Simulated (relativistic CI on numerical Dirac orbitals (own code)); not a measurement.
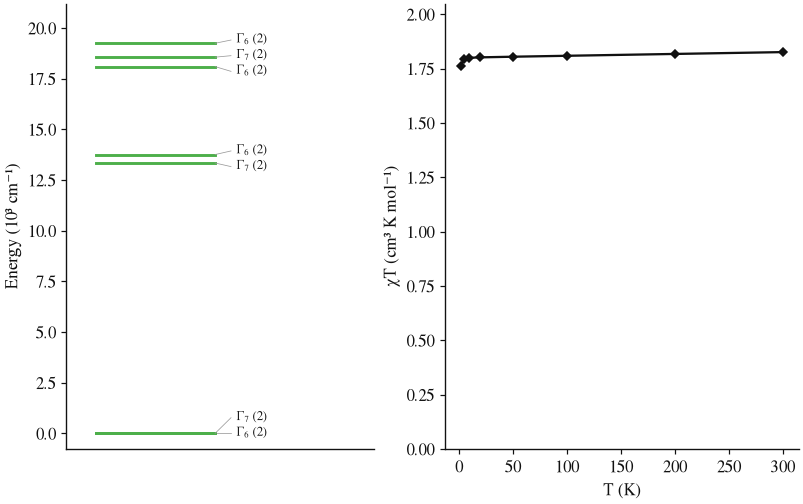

Mn⁴⁺ (3d³) in a field of D4h symmetry with 10Dq = 22,500, Ds = 2,590, Dt = −430 cm⁻¹. Labels give the double-group representation and, in brackets, the degeneracy; the lowest 7 of 60 levels are drawn. Method of calculation: Dirac CI, KLI exchange-only orbitals, Breit term, model QED, valence Slater integrals scaled by 0.75 (in-house radial CI code). One open-shell configuration in a parametric field without covalency; powder susceptibility by Van Vleck's formula.

Describe the ground state and the magnetism.

Answer. The free ion's lowest level is ⁴F₃/₂. The ground level is Γ₆, a Kramers doublet, with total spin S = 1.50 (from expectation values); its principal g values, for an effective spin of 1/2, are 0.00, 0.00 and 5.87. The next level lies at 1.1 cm⁻¹ (Γ₇). The field lowers the ground state by 29,200 cm⁻¹ against the free ion. χT is 1.76 cm³ K mol⁻¹ at 2 K, 1.80 at 50 K and 1.83 at 300 K, an effective moment of 3.82 μB at room temperature.
